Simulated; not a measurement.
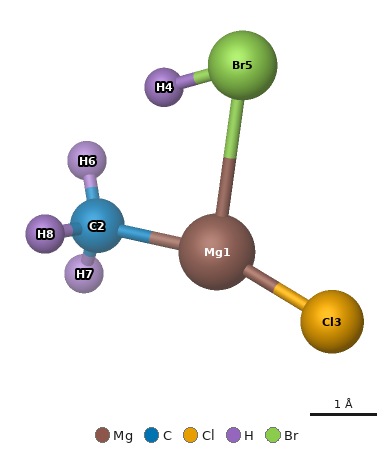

Starting structure of CH4BrClMg (started from a transition state, displaced along its imaginary mode). A ball-and-stick model, seen at a tilt.

Computed with RKS PBE0-D4/def2-TZVP.

Input
```yaml
crystal:
  periodic: [false, false, false]
  atoms:
    - {symbol: Mg, position_ang: [-0.355239, -0.948908, -0.669660]}
    - {symbol: C, position_ang: [0.814744, -0.072745, 0.798620]}
    - {symbol: Cl, position_ang: [-1.197814, -2.409651, -2.116592]}
    - {symbol: H, position_ang: [-0.765895, 1.598783, -0.111666]}
    - {symbol: Br, position_ang: [-1.751247, 1.594216, -1.174857]}
    - {symbol: H, position_ang: [0.402335, 0.783918, 1.372002]}
    - {symbol: H, position_ang: [1.100059, -0.818646, 1.552597]}
    - {symbol: H, position_ang: [1.752957, 0.273034, 0.349656]}
basis:
  gaussian: {orbitals: def2-TZVP}
hamiltonian: {xc: pbe0, dispersion: d4}
relax: {f_tol: 0.005, max_steps: 200}
```

Run as
```bash
dft run in.yaml --threads 4 --pin off --events-out ev --progress --plain --max-ram 9574MiB
```

> Where does the relaxation end?

H4 moves most after the best rigid fit: 0.84 Å. Largest moves by element: H 0.84 Å, Br 0.34 Å, Cl 0.25 Å, C 0.21 Å, Mg 0.11 Å. Some distances before and after: Mg1–Br5 2.945 → 2.852 Å, H4–Br5 1.450 → 1.426 Å, C2–H6 1.110 → 1.096 Å, Mg1–Cl3 2.222 → 2.210 Å. Among the angles between lasting bonds that change: Mg1–Br5–H4 63.6° → 95.8°, Cl3–Mg1–Br5 106.0° → 94.5°, C2–Mg1–Br5 91.4° → 101.6°. Among other motions, groups turn about Mg1–C2 by about 35°. The energy falls by 1.98 kcal/mol in 12 geometry steps. The largest force component goes from 0.33 to 0.00077 eV/Å. Cost: 38 s on 4 threads of Arm Neoverse V2 (shared host).

Step by step:

```tsv
step	E − E(0), kcal/mol	largest force component, eV/Å
0	0.00	0.3272
1	-0.42	0.1428
2	-0.75	0.2010
3	-1.14	0.3591
4	-1.37	0.3838
5	-1.66	0.1948
6	-1.83	0.1026
7	-1.90	0.0691
8	-1.95	0.0838
9	-1.97	0.0287
10	-1.98	0.0197
11	-1.98	0.0057
12	-1.98	0.0008
```

Final geometry:

```xyz
8

Mg   -0.3263   -0.9662   -0.5681
C     0.9172   -0.2131    0.9138
Cl   -1.3774   -2.2998   -1.9833
H    -1.0162    2.2757   -0.5368
Br   -1.6772    1.3903   -1.4376
H     0.3439    0.2594    1.7190
H     1.5333   -0.9907    1.3750
H     1.6025    0.5445    0.5181
```

The end point in the same view:

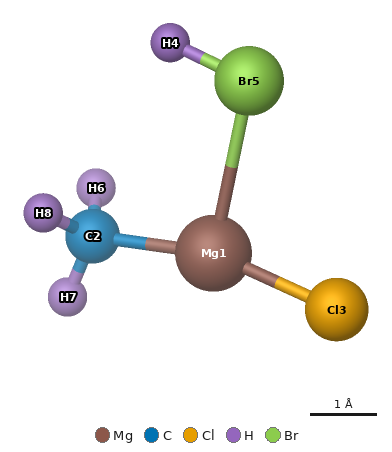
